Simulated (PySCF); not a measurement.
## Electronic structure of C6H8FNO2 in real space

Input file:

```
{"job": {"kind": "nmr", "xc": "PBE0", "basis": "pcSseg-1"}, "charge": 0, "multiplicity": 1}
C      2.500946    -0.779971     0.025363
O      1.214736    -0.317434     0.366261
C      0.641324     0.493516    -0.629542
C     -0.646713     1.093049    -0.084013
C     -0.461072     2.301615     0.671707
N     -0.295300     3.256290     1.277057
O     -1.792707     1.021626    -0.892163
C     -1.801430     0.232222     0.257063
C     -1.727806    -1.273464     0.123749
F     -2.840740    -1.832346     0.692333
H      2.838029    -1.389260     0.860461
H      2.474494    -1.386239    -0.887242
H      3.194005     0.055478    -0.122428
H      0.409599    -0.091987    -1.532757
H      1.330904     1.304677    -0.912225
H     -2.473702     0.566961     1.044915
H     -0.858965    -1.672121     0.657832
H     -1.714361    -1.576295    -0.928028
```

Launched as:

```sh
OMP_NUM_THREADS=1 python probes_run.py task.json out
```

Geometry: GFN2-xTB.

These are results of PBE0/pcSseg-1, SCF density, gas phase, non-relativistic in PySCF 2.14.0, not measurements.

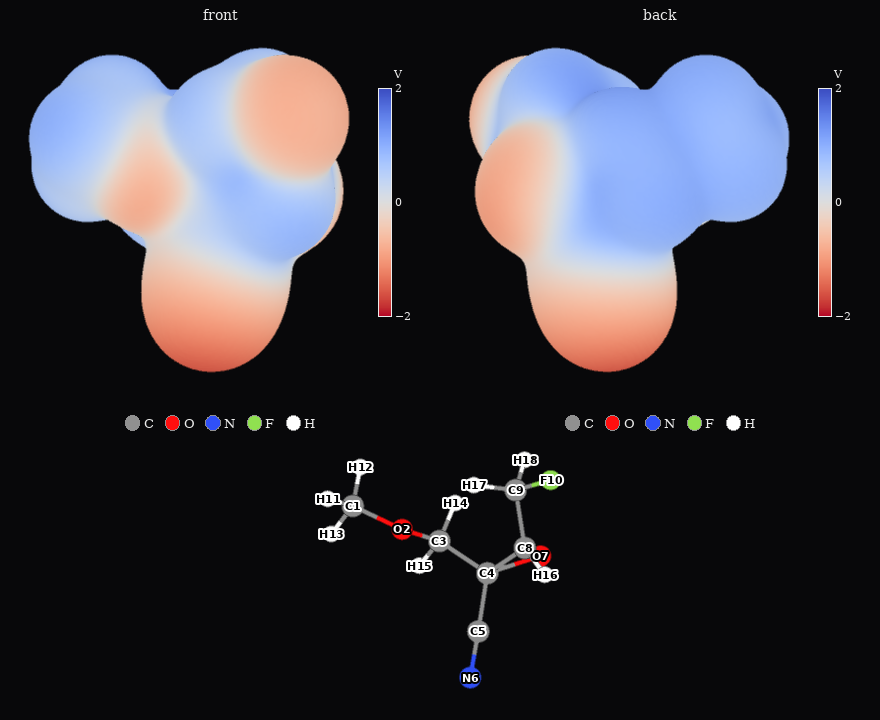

Figure 1. The molecular electrostatic potential painted on the density surface at 0.001 e/bohr³, seen from the front and from behind; red is negative and blue positive. The bare structure is drawn below in the same view.

### Where is the surface potential most negative and most positive?

The most negative region (about −1.5 V) lies over N6, the most positive (about +1.2 V) over C9, H14 and H18. N6 is a likely acceptor of a hydrogen bond.

### How polar is the molecule by this calculation?

Its dipole moment is 4.67 D.

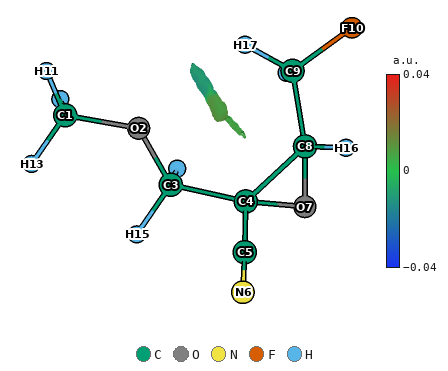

Figure 2. Non-covalent interaction (NCI) plot: the surface where the reduced density gradient is 0.6, for densities under 0.05 a.u., coloured by sign(λ₂)ρ; seen at a tilt.

### Which non-covalent interactions does the plot reveal?

- Between H17 and C9 on one side and O2 on the other: a weak contact, attractive (blue-green) on one side and crowded (olive to red) on the other
- Between H14 and C3 on one side and C9 and H18 on the other: a weak contact (green)

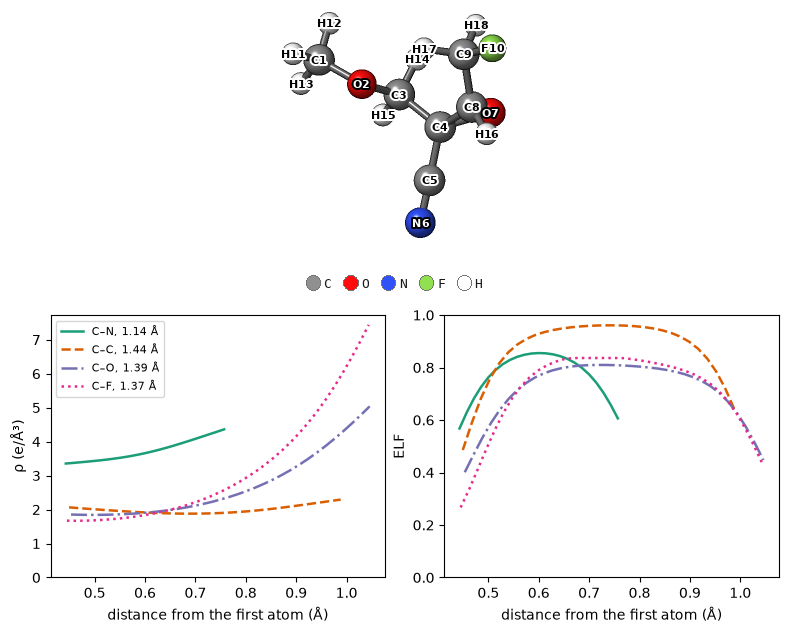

Figure 3. Electron density and electron localisation function along straight lines between neighbouring atoms. The curves leave out the atomic cores. The structure is drawn too.

### Compare the contacts.

C–N (1.14 Å): the density is about 3.6 e/Å³ at the midpoint; the ELF peaks at about 0.85 between the atoms; a multiple bond.
C–C (1.44 Å): the density is about 1.9 e/Å³ at the midpoint; the ELF peaks at about 0.95 between the atoms: a covalent bond.
C–O (1.39 Å): the density is about 2.1 e/Å³ at the midpoint, with its minimum of 1.8 e/Å³ about 0.5 Å from C; the ELF peaks at about 0.80 between the atoms: a shared but strongly polarised pair.
C–F (1.37 Å): ρ is about 2.1 e/Å³ halfway, with its minimum of 1.7 e/Å³ about 0.5 Å from C; the ELF peaks at about 0.85 between the atoms (a polar covalent bond).

Time and hardware: the PBE0/pcSseg-1 NMR shielding run behind this (18 atoms in its input) took 36 s (wall time) on one thread of Arm Neoverse V2, with a peak memory of 0.94 GiB. The host was shared, so the time is rough.
